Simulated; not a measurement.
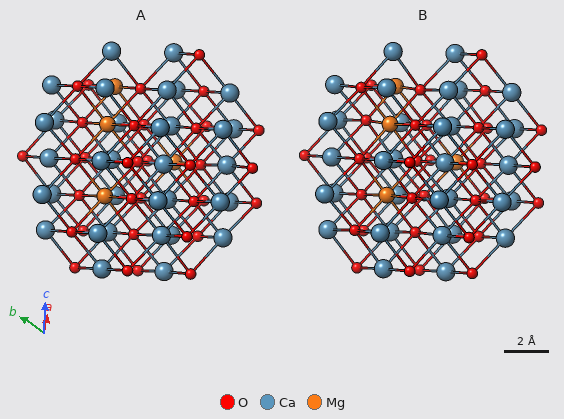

Two geometries of crystalline O₆₄Ca₆₀Mg₄ (a generated structure, set up in P1), drawn at one scale. One is the start of a relaxation, the other its converged end. Style: ball-and-stick. Shown: the atoms within 5.8 Å of the atom that moves most (axes of the cell of the calculation (origin shifted)), from a free direction.

Method: DFT, PBEsol, PAW, plane waves. (plane-wave cutoff 420 eV; k-point mesh 1 × 1 × 1; mesh shifted by (0.5, 0.5, 0.5); no spin polarisation; cell relaxed at fixed shape; force threshold 0.03 eV/Å; at most 80 steps)

Which of the two is the end point?

Answer. Structure B is the relaxed one. An O atom moves most relative to the cell: 0.16 Å roughly along [−1 1 0]. By element the largest moves are O 0.16 Å, Ca 0.09 Å, Mg 0.09 Å. Cell: a = b = c 13.391 → 13.402 Å (+0.1 %). Volume +0.3 %. Near-neighbour distances that change, for instance: Mg–O 2.382 → 2.225 Å, Mg–O 2.362 → 2.224 Å, Mg–O 2.393 → 2.259 Å, Ca–Ca 3.278 → 3.408 Å. Among the angles between lasting bonds that change: Mg–O–Mg 88.1° → 94.1°, Ca–O–Ca 179.0° → 173.8°, O–Ca–O 90.8° → 85.7°. The space group stays P1 (No. 1). The energy falls by 1.526 eV per cell of the calculation in 4 geometry steps. Largest force component: 0.83 eV/Å at the start, 0.013 eV/Å at the end. The pressure goes from 0.71 to 0.01 GPa. The run took 5.8 s on 1 × NVIDIA GB200 with 8 threads of Arm Neoverse-V2, peak memory 2.1 GiB.
